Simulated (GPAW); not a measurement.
## 1T-CrSe2 monolayer in an electric field

Wanted: the out-of-plane polarisability of 1T-CrSe2 monolayer.

Program: GPAW 26.7.0. Level of theory: GPAW, PAW setups; layer in a repeated cell with vacuum, relaxation of atoms and in-plane cell, in the first sound run; inputs show where later runs differ. Results are calculated unless marked as measured.

## (1) The structure

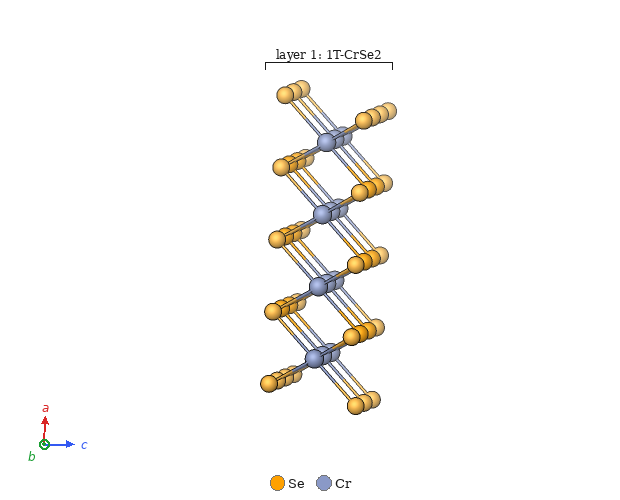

Start, viewed from the side, with the c axis across the page; selenium orange, chromium light blue. 3×2×1 cells are drawn. Some periodic images of atoms are drawn too.

The cell holds 3 atoms: 2 Se and 1 Cr. Cell: a = 3.210 Å, b = 3.210 Å, c = 19.269 Å, α = 90.0°, β = 90.0°, γ = 120.0°. Vacuum lies along c.

## (2) Relaxing the atoms

The atoms are relaxed first, since the surface dipole, and with it the work function, follows the positions of the outer layers.

File run.py:

```python
import json
import numpy as np
from ase import Atoms
from ase.filters import FrechetCellFilter
from ase.optimize import BFGS
from gpaw import GPAW, PW

slab = Atoms(
    ['Se', 'Cr', 'Se'],
    positions=[
        [1.60500, 0.92665, 8.00000],
        [0.00000, 0.00000, 9.63436],
        [-0.00000, 1.85329, 11.26873]],
    cell=[[3.21, 0.0, 0.0], [-1.605, 2.77994, 0.0], [0.0, 0.0, 19.2687]],
    pbc=[True, True, True],
    magmoms=[0.0, 3.0, 0.0])

slab.calc = GPAW(mode=PW(600), xc='PBE', kpts={'size': (12, 12, 1), 'gamma': True},
                 occupations={'name': 'fermi-dirac', 'width': 0.05}, nbands='160%',
                 convergence={'density': 1e-05}, maxiter=200,
                 symmetry={'tolerance': 1e-3}, txt='slab.txt')
result = {}
# The in-plane cell is free; stress needs a cell that repeats along all three vectors
path = []
opt = BFGS(FrechetCellFilter(slab, mask=[1, 1, 0, 0, 0, 1]), maxstep=0.2)
opt.attach(lambda: path.append((slab.get_potential_energy(), slab.positions.tolist(), slab.get_forces().tolist())))
result['relaxed'] = bool(opt.run(fmax=0.02, steps=45))
result['path'] = path
result['cell'] = slab.cell.tolist()
print('in-plane lattice', slab.cell.cellpar().round(4)[[0, 1, 5]])
energy = slab.get_potential_energy()
fermi = slab.calc.get_fermi_level()
v = slab.calc.get_electrostatic_potential().mean((0, 1)) - fermi
n = slab.calc.get_pseudo_density().mean((0, 1))
L = slab.cell[2, 2]
z = np.arange(len(v)) * L / len(v)
low, high = slab.positions[:, 2].min(), slab.positions[:, 2].max()
below, above = np.interp([low - 5.8, high + 5.8], z, v)
slopes = [np.interp(x, z, np.gradient(v, z)) for x in (low - 5.8, high + 5.8)]
eps = np.array([[slab.calc.get_eigenvalues(k, s) for k in range(len(slab.calc.get_ibz_k_points()))]
                for s in range(slab.calc.get_number_of_spins())]) - fermi
top, bottom = eps[eps < 0].max(), eps[eps > 0].min()
dipole = slab.get_dipole_moment()[2]
print(f'energy {energy:.4f} eV, Fermi level {fermi:.4f} eV, dipole {dipole:.5f} e A')
print(f'potential 5.8 A off the faces, from the Fermi level: lower {below:.4f} eV, upper {above:.4f} eV')
print(f'slope of the potential there: lower {slopes[0]:.5f}, upper {slopes[1]:.5f} eV/A')
print(f'nearest levels on the mesh: {top:.4f} and {bottom:.4f} eV')
print('magnetic moment', round(slab.get_magnetic_moment(), 3))
result.update(energy=energy, fermi=fermi, dipole=dipole, below=below, above=above, slopes=slopes, edges=[top, bottom],
              z=z.tolist(), v=v.tolist(), n=n.tolist(), positions=slab.positions.tolist(),
              forces=slab.get_forces(apply_constraint=False).tolist(), moments=slab.get_magnetic_moments().tolist())
json.dump(result, open('result.json', 'w'))
```

On the command line:

```bash
> OMP_NUM_THREADS=1 OPENBLAS_NUM_THREADS=1 python run.py
```

Log:

```text
Step          Energy          fmax
BFGS:    0      -17.503067        1.044798
BFGS:    1      -17.533725        0.934067
BFGS:    2      -17.686934        0.632239
BFGS:    3      -17.700041        0.601320
BFGS:    4      -17.748518        0.247900
BFGS:    5      -17.755537        0.082366
BFGS:    6      -17.756047        0.006850
in-plane lattice [  3.4506   3.4506 120.    ]
energy -17.7457 eV, Fermi level -1.9403 eV, dipole 0.00052 e A
potential 5.8 A off the faces, from the Fermi level: lower 5.5571 eV, upper 5.5560 eV
slope of the potential there: lower 0.00021, upper 0.00029 eV/A
nearest levels on the mesh: -0.0055 and 0.0034 eV
magnetic moment 2.162
```

Elapsed: 5.9 min, on 1 thread of Intel Xeon Platinum 8488C (Sapphire Rapids), shared host; peak memory 0.45 GiB.

This step gave:

```yaml
dipole_along_the_normal: 5.21e-4 e·Å
levels_nearest_the_fermi_level_on_the_mesh: -0.005548, 0.003428 eV from the Fermi level
site_moments: -0.1379, 2.402, -0.1379 μB
sum_of_the_site_moments: 2.127 μB
```

The electrostatic potential energy of an electron (without an applied field's), less the Fermi level, planar mean by z:

| z (Å) | electrostatic potential energy of an electron (without an applied field's), less the Fermi level, planar mean (eV) |
| --- | --- |
| 0 | 5.56 |
| 1 | 5.56 |
| 2 | 5.56 |
| 3 | 5.56 |
| 4 | 5.56 |
| 5 | 5.55 |
| 6 | 5.47 |
| 7 | 3.87 |
| 8 | -16.3 |
| 9 | -4.56 |
| 10 | -7.55 |
| 11 | -16.9 |
| 12 | 1.81 |
| 13 | 5.37 |
| 14 | 5.55 |
| 15 | 5.55 |
| 16 | 5.56 |
| 17 | 5.56 |
| 18 | 5.56 |
| 19 | 5.56 |

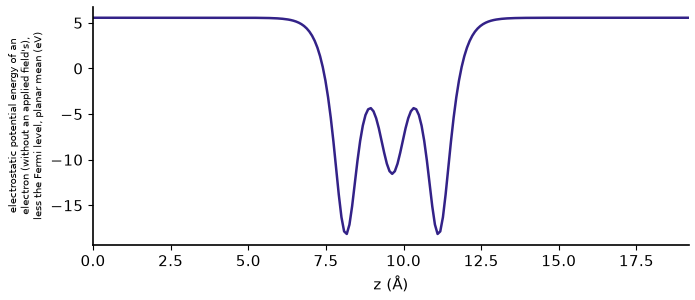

Electrostatic potential energy of an electron (without an applied field's), less the Fermi level, planar mean against z.

The pseudo valence density, planar mean oscillates, so the rows of the table below give means over windows of 0.95 Å about each position, cut where the curve ends. Its maxima inside the range that stand out by 2 % of the span (Å: e/Å³): 7.74: 0.355, 8.60: 0.425, 9.63: 0.488, 10.67: 0.425, 11.53: 0.355. Its minima: 8.09: 0.202, 9.12: 0.364, 10.15: 0.364, 11.18: 0.202.

The pseudo valence density, planar mean by z; means over each step:

| z (Å) | pseudo valence density, planar mean (e/Å³) |
| --- | --- |
| 4.27 | 3.7e-5 |
| 5.22 | 5.8e-4 |
| 6.17 | 0.0101 |
| 7.12 | 0.139 |
| 8.07 | 0.305 |
| 9.02 | 0.398 |
| 9.97 | 0.416 |
| 10.92 | 0.327 |
| 11.87 | 0.219 |
| 12.82 | 0.0226 |
| 13.77 | 0.00130 |
| 14.72 | 7.9e-5 |
| 15.67 | 5.2e-6 |

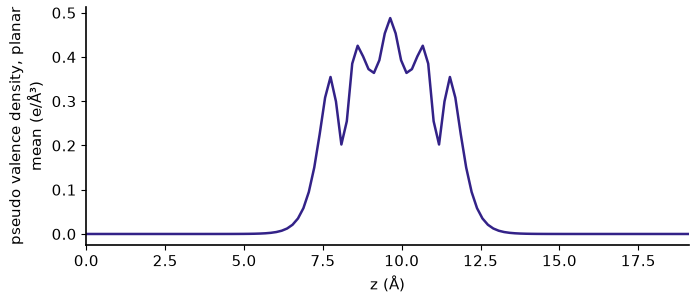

Pseudo valence density, planar mean against z.

Site moment by atom:

| atom | site moment (μB) |
| --- | --- |
| Se1 | -0.14 |
| Cr2 | 2.40 |
| Se3 | -0.14 |

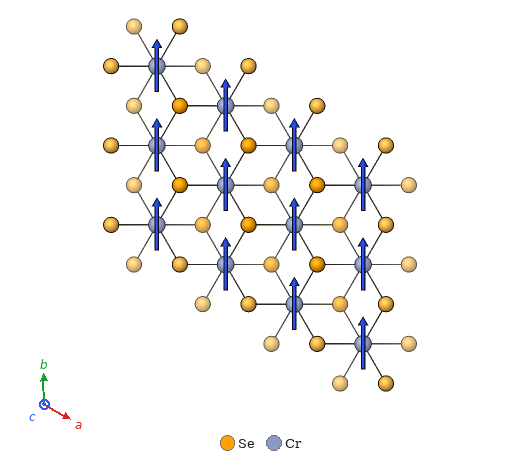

Site moment as arrows, the longest 2.40 μB. Up and down stand for the sign. Arrows give size and sign along the axis of quantisation, drawn up and down the page. 3×2×1 cells are drawn. Some periodic images of atoms are drawn too.

The relaxation lowered the energy of the cell by 0.254 eV (energies extrapolated to zero smearing; the optimiser's log prints free energies). The largest force left on a free atom is 0.0031 eV/Å.

## (3) The slab's potential

With the geometry fixed, the planar mean of the potential gives the vacuum level on each side.

This step: GPAW, PAW setups; slab in vacuum (GPAW 26.7.0).

The cell differs from the one that the last finished run ended in (c 19.269 → 18.993 Å).

run.py, as its differences from that of step 2:

```diff
@@ -3,4 +3,2 @@
 from ase import Atoms
-from ase.filters import FrechetCellFilter
-from ase.optimize import BFGS
 from gpaw import GPAW, PW
@@ -10,22 +8,15 @@
     positions=[
-        [1.60500, 0.92665, 8.00000],
-        [0.00000, 0.00000, 9.63436],
-        [-0.00000, 1.85329, 11.26873]],
-    cell=[[3.21, 0.0, 0.0], [-1.605, 2.77994, 0.0], [0.0, 0.0, 19.2687]],
-    pbc=[True, True, True],
+        [1.72529, 0.99610, 8.00000],
+        [-0.00000, -0.00000, 9.49638],
+        [-0.00000, 1.99219, 10.99277]],
+    cell=[[3.45058, -0.0, 0.0], [-1.72529, 2.98829, 0.0], [0.0, 0.0, 18.9928]],
+    pbc=[True, True, False],
     magmoms=[0.0, 3.0, 0.0])
 
-slab.calc = GPAW(mode=PW(600), xc='PBE', kpts={'size': (12, 12, 1), 'gamma': True},
+slab.calc = GPAW(mode=PW(400), xc='PBE', kpts={'size': (12, 12, 1), 'gamma': True},
                  occupations={'name': 'fermi-dirac', 'width': 0.05}, nbands='160%',
                  convergence={'density': 1e-05}, maxiter=200,
+                 poissonsolver={'dipolelayer': 'xy'},
                  symmetry={'tolerance': 1e-3}, txt='slab.txt')
 result = {}
-# The in-plane cell is free; stress needs a cell that repeats along all three vectors
-path = []
-opt = BFGS(FrechetCellFilter(slab, mask=[1, 1, 0, 0, 0, 1]), maxstep=0.2)
-opt.attach(lambda: path.append((slab.get_potential_energy(), slab.positions.tolist(), slab.get_forces().tolist())))
-result['relaxed'] = bool(opt.run(fmax=0.02, steps=45))
-result['path'] = path
-result['cell'] = slab.cell.tolist()
-print('in-plane lattice', slab.cell.cellpar().round(4)[[0, 1, 5]])
 energy = slab.get_potential_energy()
```

Log:

```text
energy -17.6930 eV, Fermi level -1.8869 eV, dipole -0.00008 e A
potential 5.8 A off the faces, from the Fermi level: lower 5.5533 eV, upper 5.5589 eV
slope of the potential there: lower -0.00006, upper 0.00006 eV/A
nearest levels on the mesh: -0.0074 and 0.0041 eV
magnetic moment 2.161
```

Elapsed: 33 s, on 1 thread; peak memory 0.23 GiB.

This step gave:

```yaml
dipole_along_the_normal: -7.53e-5 e·Å
levels_nearest_the_fermi_level_on_the_mesh: -0.007403, 0.004127 eV from the Fermi level
upper_work_function: 5.559 eV
lower_work_function: 5.553 eV
site_moments: -0.1379, 2.400, -0.1379 μB
sum_of_the_site_moments: 2.124 μB
```

Table of electrostatic potential energy of an electron (without an applied field's), less the Fermi level, planar mean by z:

| z (Å) | electrostatic potential energy of an electron (without an applied field's), less the Fermi level, planar mean (eV) |
| --- | --- |
| 0 | 5.56 |
| 2 | 5.55 |
| 4 | 5.55 |
| 6 | 5.43 |
| 8 | -18.0 |
| 10 | -5.64 |
| 12 | 3.06 |
| 14 | 5.55 |
| 16 | 5.56 |
| 18 | 5.56 |

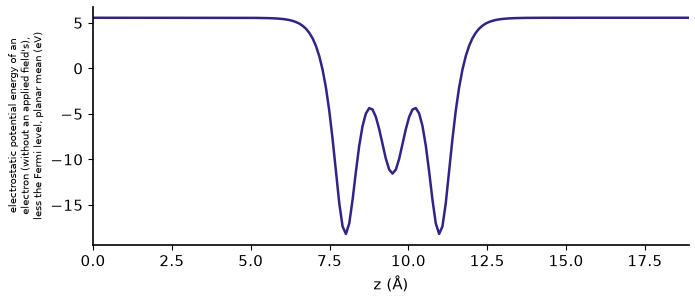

Electrostatic potential energy of an electron (without an applied field's), less the Fermi level, planar mean, plotted against z.

The pseudo valence density, planar mean oscillates, so the rows of the table below give means over windows of 2 Å about each position, cut where the curve ends. Its maxima inside the range that stand out by 2 % of the span (Å: e/Å³): 7.6: 0.355, 8.4: 0.426, 9.5: 0.488, 10.6: 0.426, 11.4: 0.355. Its minima: 8.0: 0.201, 8.9: 0.367, 10.1: 0.367, 11.0: 0.201.

Pseudo valence density, planar mean against z; means over each step:

| z (Å) | pseudo valence density, planar mean (e/Å³) |
| --- | --- |
| 2 | 0 |
| 4 | 5.8e-5 |
| 6 | 0.0218 |
| 8 | 0.309 |
| 10 | 0.393 |
| 12 | 0.148 |
| 14 | 0.00110 |
| 16 | 3.1e-6 |

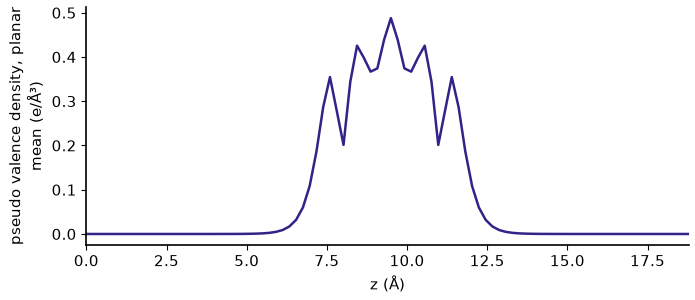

Pseudo valence density, planar mean, plotted against z.

The potential is flat to 5.8e-5 eV/Å where it is read, so the vacuum is wide enough.

## (4) In a field

A uniform field along the normal polarises the slab; the atoms stay fixed, so this is the electronic response alone.

run.py, as its differences from that of step 3:

```diff
@@ -4,2 +4,3 @@
 from gpaw import GPAW, PW
+from gpaw.external import ConstantElectricField
 
@@ -19,2 +20,3 @@
                  poissonsolver={'dipolelayer': 'xy'},
+                 external=ConstantElectricField(-0.2, [0, 0, 1]),
                  symmetry={'tolerance': 1e-3}, txt='slab.txt')
```

Log:

```text
energy -17.6985 eV, Fermi level -1.8889 eV, dipole -0.06001 e A
potential 5.8 A off the faces, from the Fermi level: lower 5.0324 eV, upper 6.0857 eV
slope of the potential there: lower -0.00004, upper 0.00008 eV/A
nearest levels on the mesh: -0.0064 and 0.0040 eV
magnetic moment 2.161
```

Wall time 1.9 min (1 thread); peak memory 0.38 GiB.

This step gave:

| Item | Value |
| --- | --- |
| dipole along the normal | -0.06001 e·Å |
| levels nearest the Fermi level on the mesh | -0.006421, 0.004023 eV from the Fermi level |
| site moments | -0.1383, 2.400, -0.1375 μB |
| potential below the slab, the applied field's own ramp left out | 5.032 eV from the Fermi level |
| potential above the slab, the applied field's own ramp left out | 6.086 eV from the Fermi level |

The electrostatic potential energy of an electron (without an applied field's), less the Fermi level, planar mean by z:

| z (Å) | electrostatic potential energy of an electron (without an applied field's), less the Fermi level, planar mean (eV) |
| --- | --- |
| 0 | 5.56 |
| 1 | 5.03 |
| 2 | 5.03 |
| 3 | 5.03 |
| 4 | 5.03 |
| 5 | 5.03 |
| 6 | 4.92 |
| 7 | 2.55 |
| 8 | -18.3 |
| 9 | -5.83 |
| 10 | -5.54 |
| 11 | -17.7 |
| 12 | 3.51 |
| 13 | 5.95 |
| 14 | 6.08 |
| 15 | 6.08 |
| 16 | 6.09 |
| 17 | 6.09 |
| 18 | 6.09 |

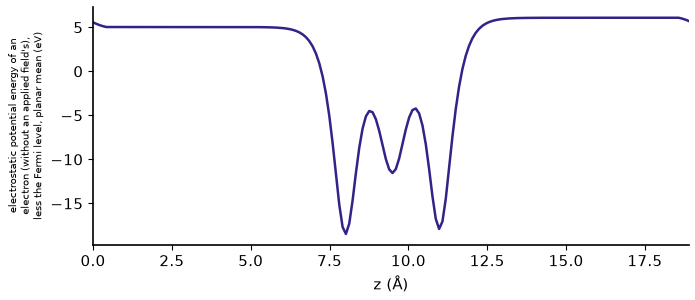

Electrostatic potential energy of an electron (without an applied field's), less the Fermi level, planar mean, plotted against z.

The dipole is now -0.0600 e Å, against -7.5e-5 in the run without a field.

## (5) In a field

run.py, as its differences from that of step 4:

```diff
@@ -20,3 +20,3 @@
                  poissonsolver={'dipolelayer': 'xy'},
-                 external=ConstantElectricField(-0.2, [0, 0, 1]),
+                 external=ConstantElectricField(-0.1, [0, 0, 1]),
                  symmetry={'tolerance': 1e-3}, txt='slab.txt')
```

Log:

```text
energy -17.6941 eV, Fermi level -1.8875 eV, dipole -0.03000 e A
potential 5.8 A off the faces, from the Fermi level: lower 5.2937 eV, upper 5.8203 eV
slope of the potential there: lower -0.00005, upper 0.00007 eV/A
nearest levels on the mesh: -0.0064 and 0.0041 eV
magnetic moment 2.161
```

The job ended after 1.9 min (1 thread; peak memory 0.38 GiB).

This step gave:

- dipole along the normal: -0.03000 e·Å
- levels nearest the Fermi level on the mesh: -0.006439, 0.004081 eV from the Fermi level
- site moments: -0.1381, 2.400, -0.1377 μB
- sum of the site moments: 2.125 μB
- potential below the slab, the applied field's own ramp left out: 5.294 eV from the Fermi level
- potential above the slab, the applied field's own ramp left out: 5.820 eV from the Fermi level

Electrostatic potential energy of an electron (without an applied field's), less the Fermi level, planar mean against z:

| z (Å) | electrostatic potential energy of an electron (without an applied field's), less the Fermi level, planar mean (eV) |
| --- | --- |
| 0 | 5.56 |
| 2 | 5.29 |
| 4 | 5.29 |
| 6 | 5.17 |
| 8 | -18.2 |
| 10 | -5.59 |
| 12 | 3.29 |
| 14 | 5.81 |
| 16 | 5.82 |
| 18 | 5.82 |

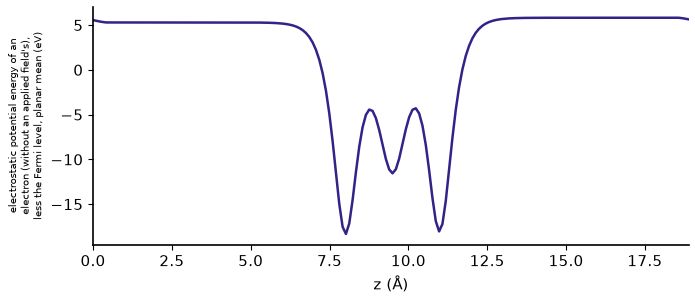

Electrostatic potential energy of an electron (without an applied field's), less the Fermi level, planar mean against z.

The dipole is now -0.0300 e Å, against -7.5e-5 in the run without a field.

## (6) In a field

run.py, as its differences from that of step 5:

```diff
@@ -20,3 +20,3 @@
                  poissonsolver={'dipolelayer': 'xy'},
-                 external=ConstantElectricField(-0.1, [0, 0, 1]),
+                 external=ConstantElectricField(-0.05, [0, 0, 1]),
                  symmetry={'tolerance': 1e-3}, txt='slab.txt')
```

Log:

```text
energy -17.6929 eV, Fermi level -1.8872 eV, dipole -0.01500 e A
potential 5.8 A off the faces, from the Fermi level: lower 5.4248 eV, upper 5.6881 eV
slope of the potential there: lower -0.00005, upper 0.00006 eV/A
nearest levels on the mesh: -0.0064 and 0.0041 eV
magnetic moment 2.161
```

Elapsed: 1.9 min, on 1 thread; peak memory 0.38 GiB.

## (7) Field on

run.py, as its differences from that of step 6:

```diff
@@ -20,3 +20,3 @@
                  poissonsolver={'dipolelayer': 'xy'},
-                 external=ConstantElectricField(-0.05, [0, 0, 1]),
+                 external=ConstantElectricField(0.05, [0, 0, 1]),
                  symmetry={'tolerance': 1e-3}, txt='slab.txt')
```

Log:

```text
energy -17.6929 eV, Fermi level -1.8872 eV, dipole 0.01500 e A
potential 5.8 A off the faces, from the Fermi level: lower 5.6881 eV, upper 5.4248 eV
slope of the potential there: lower -0.00006, upper 0.00005 eV/A
nearest levels on the mesh: -0.0064 and 0.0041 eV
magnetic moment 2.161
```

The job ended after 1.9 min (1 thread; peak memory 0.39 GiB).

The electrostatic potential energy of an electron (without an applied field's), less the Fermi level, planar mean by z:

| z (Å) | electrostatic potential energy of an electron (without an applied field's), less the Fermi level, planar mean (eV) |
| --- | --- |
| 0 | 5.56 |
| 2 | 5.69 |
| 4 | 5.69 |
| 6 | 5.56 |
| 8 | -18.0 |
| 10 | -5.66 |
| 12 | 2.95 |
| 14 | 5.42 |
| 16 | 5.42 |
| 18 | 5.42 |

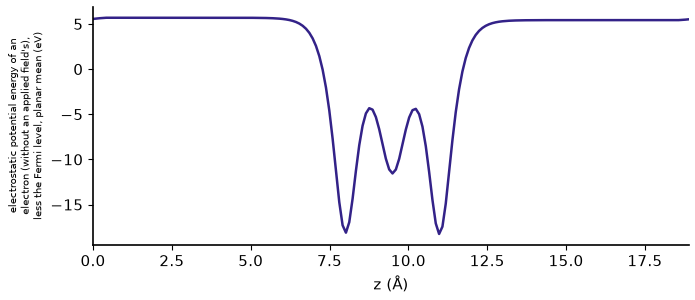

Electrostatic potential energy of an electron (without an applied field's), less the Fermi level, planar mean against z.

## (8) Field on

run.py, as its differences from that of step 7:

```diff
@@ -20,3 +20,3 @@
                  poissonsolver={'dipolelayer': 'xy'},
-                 external=ConstantElectricField(0.05, [0, 0, 1]),
+                 external=ConstantElectricField(0.1, [0, 0, 1]),
                  symmetry={'tolerance': 1e-3}, txt='slab.txt')
```

Log:

```text
energy -17.6941 eV, Fermi level -1.8875 eV, dipole 0.03000 e A
potential 5.8 A off the faces, from the Fermi level: lower 5.8203 eV, upper 5.2937 eV
slope of the potential there: lower -0.00007, upper 0.00005 eV/A
nearest levels on the mesh: -0.0064 and 0.0041 eV
magnetic moment 2.161
```

Elapsed: 1.9 min, on 1 thread; peak memory 0.38 GiB.

The electrostatic potential energy of an electron (without an applied field's), less the Fermi level, planar mean by z:

| z (Å) | electrostatic potential energy of an electron (without an applied field's), less the Fermi level, planar mean (eV) |
| --- | --- |
| 0 | 5.56 |
| 1 | 5.82 |
| 2 | 5.82 |
| 3 | 5.82 |
| 4 | 5.82 |
| 5 | 5.81 |
| 6 | 5.69 |
| 7 | 3.23 |
| 8 | -17.9 |
| 9 | -5.69 |
| 10 | -5.69 |
| 11 | -18.1 |
| 12 | 2.83 |
| 13 | 5.17 |
| 14 | 5.29 |
| 15 | 5.29 |
| 16 | 5.29 |
| 17 | 5.29 |
| 18 | 5.29 |

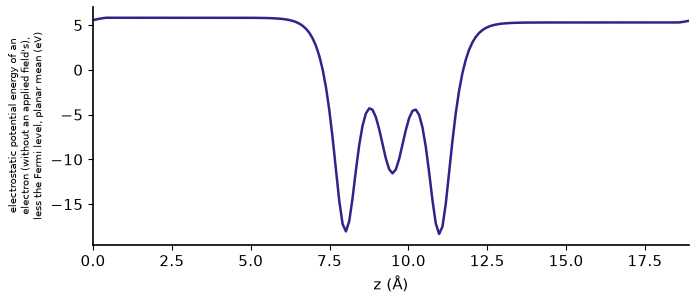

Electrostatic potential energy of an electron (without an applied field's), less the Fermi level, planar mean against z.

The dipole is now 0.0300 e Å, against -7.5e-5 in the run without a field.

(Continued in part 2 of 2.)

[Logs are printed without paths, hosts, clocks, repeated set-up lines and the standing remarks that a program may print on its own settings, such as how far it seeks lower states.]

[Hosts, paths, dates, database ids (printed as entryN), source tags and the programs' standing remarks are cut or masked in the printed files.]
